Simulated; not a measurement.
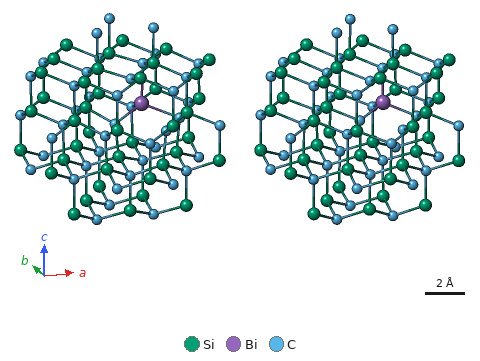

Two geometries of a defect cell of composition Si46BiC48 (cell charge −1), drawn at one scale. One is the start of a relaxation, the other its converged end. A ball-and-stick model of the atoms within 5.8 Å of the atom that moves most (axes of the cell of the calculation (origin shifted)), seen slightly off an axis.

Theory: DFT, PBEsol, PAW, plane waves. Set-up: plane-wave cutoff 420 eV; k-point mesh 1 × 1 × 1; mesh shifted by (0.25, 0.25, 0.25); collinear spin; atoms relaxed in a fixed cell; force threshold 0.03 eV/Å; at most 80 steps.

Question: Which of the two is the end point?

Answer: The left one is the relaxed one. After 4 geometry steps the energy has fallen by 5.526 eV per cell of the calculation. Largest force component: 9.4 eV/Å at the start, 0.025 eV/Å at the end. The atom that moves furthest is a C atom (0.34 Å roughly along [−3 −1 −1]). By element the largest moves are C 0.34 Å, Bi 0.18 Å, Si 0.12 Å. The lattice vectors keep their values. Some distances before and after: Bi–C 1.888 → 2.202 Å, Bi–C 1.858 → 2.147 Å, Bi–C 1.901 → 2.138 Å, Bi–C 1.913 → 2.082 Å. Bond angles that change, for instance: Si–C–Bi 109.8° → 100.2°, Si–C–Si 109.5° → 119.1°, C–Si–C 111.3° → 102.2°.

Limits of the set-up: the cell is charged, on a uniform background, and energies carry no finite-size correction.

Timing: the PBEsol relaxation behind this (95 atoms in its input) took 2.1 min (wall time) on 7 threads of Arm Neoverse V2. The command was `dft run in.yaml --threads 7 --pin off --max-ram 26600MiB --runs-dir r --events-out ev --progress --plain`. The host was shared, so the time is rough. The program was a development build.
